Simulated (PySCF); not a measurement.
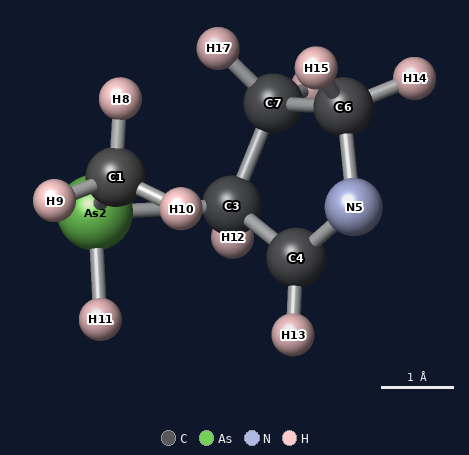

*The structure as given in the input (ball-and-stick view, seen at a tilt; atoms are numbered from 1 in the order of the input).*

Bond lengths as drawn: As–C 1.97 to 2.01 Å, As–H 1.51 Å, C–C 1.48 to 1.55 Å, C–H 1.08 to 1.09 Å and C–N 1.26 to 1.44 Å.

## NMR shielding calculation, with input and output: C$_{5}$H$_{10}$AsN

- system: C$_{5}$H$_{10}$AsN
- method: GIAO PBE0/pcSseg-1 NMR shielding, non-relativistic, gas phase (PySCF 2.14.0)

The geometry comes from this level: GFN2-xTB. Figures and captions count atoms from 1; the log counts them from 0 in places.

Input file:
```
{"job": {"xc": "PBE0", "basis": "pcSseg-1", "kind": "nmr", "pop": false}, "charge": 0, "multiplicity": 1}
C      1.871404     0.600415     0.955077
As     1.240428    -1.263004     1.090066
C     -0.404726    -1.130055    -0.065386
C     -0.078319    -0.440756    -1.339177
N     -0.569464     0.709332    -1.499392
C     -1.401604     1.046160    -0.367843
C     -1.483821    -0.214134     0.526522
H      1.320192     1.224001     1.659850
H      2.926444     0.647413     1.224331
H      1.742448     1.001316    -0.048453
H      2.099850    -1.762622    -0.046401
H     -0.753562    -2.153683    -0.231902
H      0.580683    -0.869784    -2.081522
H     -2.377663     1.369151    -0.737052
H     -0.945770     1.895863     0.149177
H     -2.471159    -0.672705     0.449250
H     -1.302362     0.025123     1.577360
```

The first line tells a small driver script what to run in PySCF; the rest is the geometry in Å.

Launched with:
```bash
OMP_NUM_THREADS=1 python <driver script> task.json out
```

Log:
```
coarse grid: 63072 points
cycle   1  E = -2486.2568341376  dE = -2.972e-02  |g| = 7.826e-01  |ddm| = 3.796e+00
cycle   2  E = -2486.2166443952  dE =  4.019e-02  |g| = 7.682e-01  |ddm| = 9.732e-01
cycle   3  E = -2486.3015639805  dE = -8.492e-02  |g| = 2.324e-01  |ddm| = 7.654e-01
cycle   4  E = -2486.3127048197  dE = -1.114e-02  |g| = 8.038e-02  |ddm| = 2.295e-01
cycle   5  E = -2486.3139219385  dE = -1.217e-03  |g| = 1.571e-02  |ddm| = 7.075e-02
cycle   6  E = -2486.3139871598  dE = -6.522e-05  |g| = 3.047e-03  |ddm| = 1.769e-02
cycle   7  E = -2486.3139889271  dE = -1.767e-06  |g| = 1.055e-03  |ddm| = 3.863e-03
final grid: 133832 points
cycle   8  E = -2486.3139790658  dE =  1.077e-07  |g| = 1.383e-03  |ddm| = 3.324e-03
cycle   9  E = -2486.3139786286  dE =  4.373e-07  |g| = 1.923e-03  |ddm| = 3.273e-03
cycle  10  E = -2486.3139795428  dE = -9.142e-07  |g| = 1.092e-04  |ddm| = 1.833e-03
cycle  11  E = -2486.3139795455  dE = -2.734e-09  |g| = 2.150e-05  |ddm| = 1.373e-04
cycle  12  E = -2486.3139795456  dE = -7.458e-11  |g| = 6.886e-06  |ddm| = 2.158e-05
```

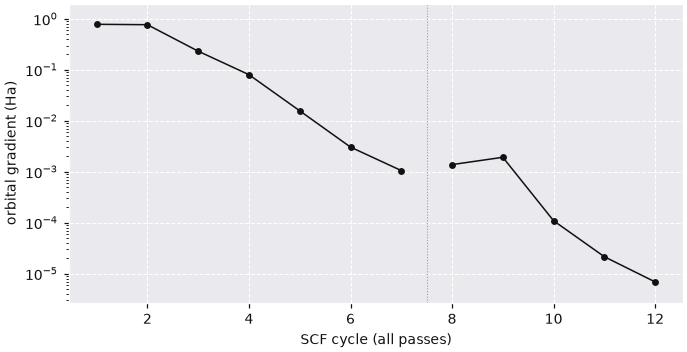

*Convergence of the self-consistent field: orbital gradient against the SCF cycle. The dotted line marks the change from a coarse to the final integration grid.*

The first 7 cycles use a coarse grid, the final grid takes over at cycle 8, and the field converges after 12 cycles in all.

```
converged SCF energy = -2486.3139795456

GIAO shielding tensors (ppm)
atom      isotropic    diamagn.    paramagn.     s11        s22        s33       span
  0 C      186.339     248.999     -62.660    172.052    189.798    197.167     25.115
  1 As    1540.465    2874.195   -1333.730   1387.430   1532.300   1701.665    314.235
  2 C      140.762     250.895    -110.133    124.196    139.643    158.446     34.250
  3 C       15.670     253.918    -238.248    -82.695     34.804     94.902    177.597
  4 N     -103.995     327.223    -431.217   -436.057    -91.988    216.061    652.118
  5 C      121.062     247.478    -126.416     80.829    121.348    161.009     80.180
  6 C      158.724     249.305     -90.580    132.400    167.468    176.305     43.906
  7 H       31.285      30.272       1.013     26.260     28.538     39.057     12.796
  8 H       31.016      28.293       2.723     25.152     27.310     40.587     15.436
  9 H       30.700      30.885      -0.185     25.202     30.111     36.789     11.587
 10 H       28.217      30.412      -2.195     21.698     23.696     39.257     17.559
 11 H       28.796      32.103      -3.308     23.918     26.622     35.846     11.928
 12 H       24.543      31.591      -7.048     22.262     23.253     28.113      5.851
 13 H       27.385      28.983      -1.598     22.767     26.002     33.386     10.619
 14 H       27.945      30.541      -2.596     25.144     26.500     32.190      7.046
 15 H       29.511      30.364      -0.853     23.594     27.241     37.699     14.106
 16 H       30.064      31.331      -1.268     25.413     30.101     34.676      9.263
```

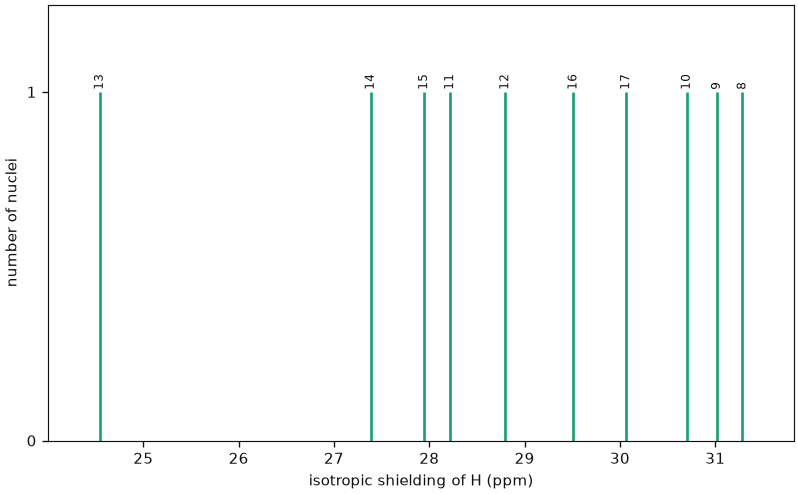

*Isotropic shieldings of the hydrogen nuclei in this fixed geometry, labelled by atom number; shielding grows to the right, so chemical shift grows to the left.*

The least shielded is H13 (24.5 ppm), the most shielded H8 (31.3 ppm).

Summary:

- outcome: converged
- total energy: −2486.313980 hartree
- HOMO: −6.85 eV
- LUMO: −0.14 eV
- dipole moment: 1.21 D
- isotropic shielding, C: 15.7 to 186.3 ppm
- isotropic shielding, As: 1540.5 ppm
- isotropic shielding, N: −104.0 ppm
- isotropic shielding, H: 24.5 to 31.3 ppm
- hardware: 1 CPU thread, shared host
- wall time: 28 s
- peak memory: 0.95 GiB

Spin–orbit coupling is left out, which matters for the heavy atoms.

Hardware: one thread of Intel Xeon Platinum 8488C. The machine was shared with other jobs.
